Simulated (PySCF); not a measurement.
**C3H4N2Zn (charge +2): geometry relaxation**

The run: geometry relaxation of C3H4N2Zn, charge +2. Method and program: PBE0-D3(BJ)/def2-SVP geometry optimisation, gas phase (PySCF 2.14.0).

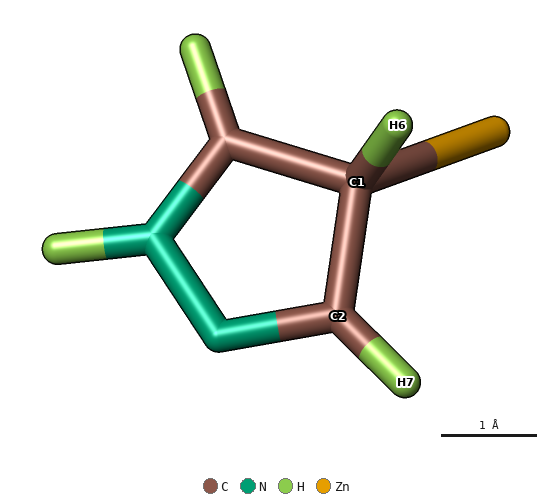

The input geometry (stick view, seen at a tilt; atoms are numbered from 1 in the order of the input). Sticks mark near contacts.

## Input
```
{"job": {"xc": "PBE0", "basis": "def2-SVP", "d3": "d3bj", "grid": 1, "kind": "geom"}, "charge": 2, "multiplicity": 1}
C      0.182073     0.784871    -0.468568
C      1.284628    -0.170744    -0.166384
N      0.751628    -1.187074     0.376936
N     -0.604574    -1.131132     0.346643
C     -1.031434     0.004480    -0.100354
H      0.317240     1.716904     0.129630
H      2.358572    -0.023446    -0.221495
H     -1.134632    -1.944674     0.699862
H     -2.073514     0.317753    -0.132267
Zn    -0.031260     1.679574    -2.401674
```

The first line tells a small driver script what to run in PySCF; the rest is the geometry in Å.

Launched with:
```bash
OMP_NUM_THREADS=1 python <driver script> task.json out
```

## Log
```
step   0  E = -2003.92353841  max force = 0.045627
step   1  E = -2003.93120596  max force = 0.009231
step   2  E = -2003.93121423  max force = 0.014974
step   3  E = -2003.93204397  max force = 0.005302
step   4  E = -2003.93211766  max force = 0.007128
step   5  E = -2003.93233649  max force = 0.002409
step   6  E = -2003.93244640  max force = 0.002518
step   7  E = -2003.93255564  max force = 0.001723
step   8  E = -2003.93264992  max force = 0.000827
step   9  E = -2003.93266729  max force = 0.000603
step  10  E = -2003.93266999  max force = 0.000351
optimisation converged
```

## Trajectory as extended XYZ (Å, eV, eV/Å), 11 frames, from step=0 to step=10
```
10
Properties=species:S:1:pos:R:3:forces:R:3 step=0 energy=-54529.53696
C     0.1821    0.7849   -0.4686   -0.2896   0.4641  -0.6977
C     1.2846   -0.1707   -0.1664   -1.3216   0.7728  -0.1696
N     0.7516   -1.1871    0.3769    0.9767  -2.3462   0.6064
N    -0.6046   -1.1311    0.3466    0.3058   0.7258  -0.2306
C    -1.0314    0.0045   -0.1003    0.2510   0.6137  -0.1380
H     0.3172    1.7169    0.1296   -0.2050   0.0676  -0.1309
H     2.3586   -0.0234   -0.2215    0.3285   0.0134   0.0239
H    -1.1346   -1.9447    0.6999    0.0417   0.1641  -0.0222
H    -2.0735    0.3177   -0.1323   -0.2904  -0.0850   0.0588
Zn   -0.0313    1.6796   -2.4017    0.2029  -0.3902   0.6998
10
Properties=species:S:1:pos:R:3:forces:R:3 step=1 energy=-54529.74560
C     0.1616    0.8151   -0.4822   -0.0260  -0.2647   0.2618
C     1.2302   -0.1785   -0.1546    0.4524   0.2283   0.3664
N     0.7541   -1.2531    0.3708   -0.3229   0.3279  -0.4747
N    -0.6147   -1.0839    0.3451   -0.1466  -0.4383   0.1825
C    -1.0466    0.0464   -0.1097    0.1006   0.1312  -0.1074
H     0.2462    1.7688    0.0943    0.0351  -0.0553  -0.1179
H     2.3171   -0.0302   -0.2094   -0.0972  -0.0114  -0.0350
H    -1.1863   -1.8616    0.7068   -0.0072   0.0713   0.0289
H    -2.1104    0.3132   -0.1349    0.0596   0.0068   0.0305
Zn    0.2679    1.5084   -2.3573   -0.0478   0.0043  -0.1352
10
Properties=species:S:1:pos:R:3:forces:R:3 step=2 energy=-54529.74583
C     0.1683    0.8126   -0.4744    0.0497   0.0581   0.3649
C     1.2479   -0.1570   -0.1328   -0.5905  -0.2650  -0.0663
N     0.7366   -1.2484    0.3201    0.2725  -0.4439   0.3549
N    -0.6350   -1.1021    0.3395    0.7700   0.4459  -0.3978
C    -1.0361    0.0471   -0.0961   -0.4318   0.1490  -0.1867
H     0.2490    1.7734    0.0839   -0.0520   0.0720  -0.1041
H     2.3330   -0.0159   -0.1867   -0.0181  -0.0492   0.0067
H    -1.2077   -1.8775    0.7018    0.0489  -0.0096   0.0124
H    -2.0940    0.3306   -0.1144   -0.0011   0.0752   0.0302
Zn    0.2572    1.4817   -2.3719   -0.0476  -0.0325  -0.0141
10
Properties=species:S:1:pos:R:3:forces:R:3 step=3 energy=-54529.76841
C     0.1659    0.8112   -0.4652    0.0883   0.1963   0.2727
C     1.2426   -0.1642   -0.1227   -0.1147   0.0230  -0.2162
N     0.7456   -1.2618    0.3243   -0.1155  -0.0111   0.1213
N    -0.6195   -1.0906    0.3248   -0.0435  -0.2220   0.0279
C    -1.0462    0.0565   -0.0965    0.2033  -0.0350  -0.1772
H     0.2478    1.7781    0.0809   -0.0073   0.0746  -0.0924
H     2.3264   -0.0233   -0.1820    0.0212   0.0163   0.0085
H    -1.1911   -1.8666    0.6863   -0.0093  -0.0113   0.0032
H    -2.1040    0.3400   -0.1096   -0.0041   0.0106   0.0439
Zn    0.2517    1.4651   -2.3713   -0.0183  -0.0415   0.0084
10
Properties=species:S:1:pos:R:3:forces:R:3 step=4 energy=-54529.77041
C     0.1710    0.8260   -0.4549    0.0048  -0.2484   0.1977
C     1.2326   -0.1670   -0.1242    0.3666   0.0880   0.0258
N     0.7439   -1.2615    0.3428   -0.0761   0.0685  -0.2008
N    -0.6200   -1.0992    0.3209   -0.0298   0.0938   0.0655
C    -1.0331    0.0551   -0.1001   -0.2416   0.0059  -0.0491
H     0.2527    1.8013    0.0771    0.0044  -0.0091  -0.0568
H     2.3173   -0.0319   -0.1888    0.0124   0.0250   0.0360
H    -1.1964   -1.8739    0.6781   -0.0254   0.0106  -0.0159
H    -2.0908    0.3397   -0.1140   -0.0066  -0.0016   0.0286
Zn    0.2419    1.4559   -2.3679   -0.0088  -0.0328  -0.0310
10
Properties=species:S:1:pos:R:3:forces:R:3 step=5 energy=-54529.77637
C     0.1719    0.8214   -0.4494    0.0194  -0.0290   0.1239
C     1.2414   -0.1650   -0.1227   -0.0096   0.0498   0.0106
N     0.7422   -1.2590    0.3349   -0.0215  -0.0583  -0.0915
N    -0.6220   -1.0959    0.3184    0.0226   0.0067   0.0532
C    -1.0391    0.0576   -0.0988   -0.0056   0.0199  -0.0579
H     0.2529    1.7993    0.0766    0.0019   0.0167  -0.0581
H     2.3263   -0.0292   -0.1856    0.0002   0.0139   0.0359
H    -1.1980   -1.8722    0.6728   -0.0020  -0.0037  -0.0096
H    -2.0965    0.3439   -0.1113    0.0011   0.0061   0.0263
Zn    0.2400    1.4437   -2.3659   -0.0066  -0.0221  -0.0327
10
Properties=species:S:1:pos:R:3:forces:R:3 step=6 energy=-54529.77936
C     0.1739    0.8232   -0.4427    0.0046   0.0267   0.1295
C     1.2420   -0.1631   -0.1168   -0.0093   0.0082  -0.0701
N     0.7404   -1.2643    0.3216   -0.0043  -0.0229   0.0127
N    -0.6223   -1.0954    0.3152   -0.0080  -0.0202  -0.0168
C    -1.0384    0.0618   -0.0942    0.0104  -0.0033  -0.0435
H     0.2547    1.8071    0.0707    0.0006   0.0254  -0.0504
H     2.3269   -0.0267   -0.1755    0.0025   0.0089   0.0248
H    -1.1997   -1.8738    0.6626   -0.0003  -0.0020  -0.0045
H    -2.0950    0.3509   -0.1026    0.0010   0.0073   0.0279
Zn    0.2366    1.4249   -2.3691    0.0028  -0.0281  -0.0096
10
Properties=species:S:1:pos:R:3:forces:R:3 step=7 energy=-54529.78233
C     0.1770    0.8276   -0.4304   -0.0207   0.0497   0.0886
C     1.2430   -0.1611   -0.1113   -0.0275  -0.0114  -0.0626
N     0.7379   -1.2671    0.3128    0.0188  -0.0232   0.0186
N    -0.6235   -1.0957    0.3076   -0.0152  -0.0102  -0.0191
C    -1.0373    0.0678   -0.0883    0.0240  -0.0139  -0.0326
H     0.2587    1.8213    0.0620    0.0043   0.0192  -0.0336
H     2.3283   -0.0250   -0.1661    0.0014   0.0058   0.0218
H    -1.2031   -1.8773    0.6440    0.0030  -0.0014   0.0017
H    -2.0931    0.3602   -0.0911    0.0018   0.0084   0.0212
Zn    0.2312    1.3939   -2.3703    0.0100  -0.0230  -0.0040
10
Properties=species:S:1:pos:R:3:forces:R:3 step=8 energy=-54529.78489
C     0.1801    0.8358   -0.4128   -0.0425   0.0142   0.0255
C     1.2424   -0.1585   -0.1057    0.0103  -0.0090  -0.0272
N     0.7348   -1.2715    0.2996    0.0162   0.0001   0.0100
N    -0.6252   -1.0963    0.2967   -0.0164   0.0009  -0.0212
C    -1.0355    0.0755   -0.0812    0.0085  -0.0047   0.0049
H     0.2646    1.8425    0.0495    0.0032   0.0033  -0.0079
H     2.3280   -0.0222   -0.1526    0.0014   0.0017   0.0078
H    -1.2074   -1.8811    0.6208    0.0014  -0.0002   0.0017
H    -2.0901    0.3726   -0.0745    0.0019   0.0060   0.0090
Zn    0.2275    1.3477   -2.3709    0.0160  -0.0123  -0.0027
10
Properties=species:S:1:pos:R:3:forces:R:3 step=9 energy=-54529.78537
C     0.1805    0.8402   -0.4035   -0.0310   0.0105   0.0057
C     1.2419   -0.1562   -0.1027    0.0103  -0.0071  -0.0115
N     0.7331   -1.2731    0.2922    0.0064  -0.0009  -0.0035
N    -0.6265   -1.0967    0.2892   -0.0017   0.0058   0.0065
C    -1.0353    0.0803   -0.0755   -0.0004  -0.0055  -0.0051
H     0.2671    1.8538    0.0417    0.0019  -0.0013   0.0028
H     2.3277   -0.0191   -0.1447    0.0006  -0.0003   0.0009
H    -1.2097   -1.8837    0.6063    0.0005   0.0009   0.0031
H    -2.0889    0.3807   -0.0619    0.0008   0.0025  -0.0002
Zn    0.2292    1.3183   -2.3720    0.0127  -0.0046   0.0013
10
Properties=species:S:1:pos:R:3:forces:R:3 step=10 energy=-54529.78544
C     0.1796    0.8407   -0.4027   -0.0180   0.0024  -0.0079
C     1.2414   -0.1560   -0.1035    0.0053  -0.0010  -0.0003
N     0.7330   -1.2732    0.2907   -0.0004   0.0032   0.0016
N    -0.6267   -1.0964    0.2895    0.0002  -0.0014  -0.0037
C    -1.0360    0.0802   -0.0759    0.0050   0.0009   0.0114
H     0.2664    1.8547    0.0415   -0.0011  -0.0020   0.0032
H     2.3273   -0.0184   -0.1450   -0.0001  -0.0014  -0.0024
H    -1.2095   -1.8832    0.6078    0.0000   0.0006   0.0000
H    -2.0895    0.3809   -0.0616    0.0001   0.0007  -0.0011
Zn    0.2331    1.3153   -2.3719    0.0091  -0.0021  -0.0009
```

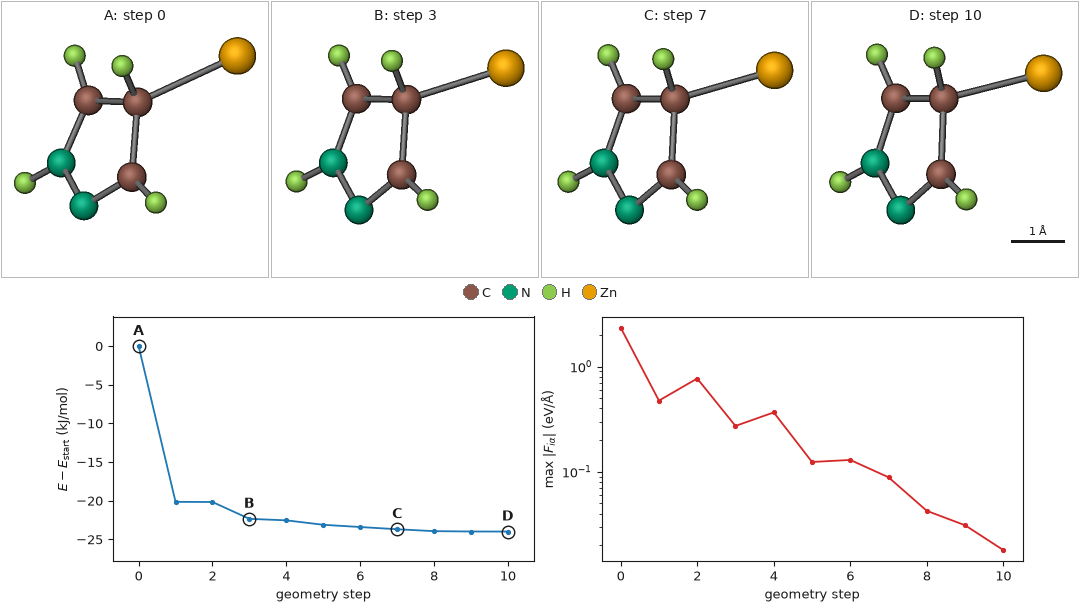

Frames of the relaxation (ball-and-stick view, seen at a tilt) above the curves, on which the letters mark them (steps are counted from 0).

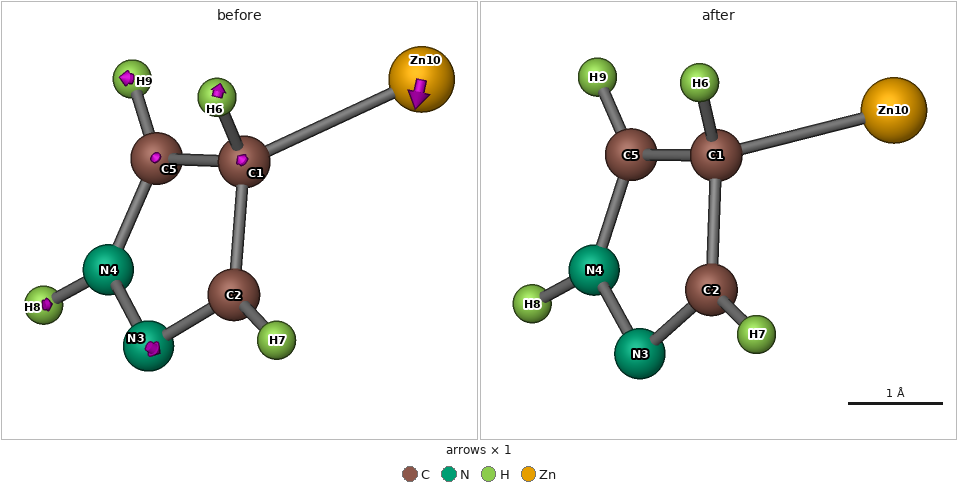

Before (left) and after (right) the relaxation, at one scale (ball-and-stick view, seen at a tilt). The pink arrows give the displacements, at true length. After 10 geometry steps the energy has fallen by 24.0 kJ/mol. Largest force component: 2.3 eV/Å at the start, 0.018 eV/Å at the end. The largest move after the best rigid fit is that of Zn10, 0.34 Å. Largest moves by element: Zn 0.34 Å, N 0.18 Å, H 0.16 Å, C 0.11 Å. Among the contacts that change: C1–Zn10 2.141 → 2.026 Å, C2–N3 1.270 → 1.289 Å, C1–C5 1.489 → 1.471 Å, N3–N4 1.358 → 1.371 Å. Among the angles that change: C2–C1–Zn10 121.7° → 109.5°, C2–C1–H6 109.7° → 118.4°, C2–N3–N4 112.1° → 106.2°. (Atoms are counted from 1 in the order of the input.)

## Results in brief

| quantity | value |
| --- | --- |
| outcome | converged |
| total energy | −2003.932670 hartree |
| point group | C1 |
| hardware | 1 CPU thread, shared host |
| wall time | 1.7 min |
| peak memory | 0.55 GiB |

Hardware used: one thread of Arm Neoverse N1. The machine was shared with other jobs.
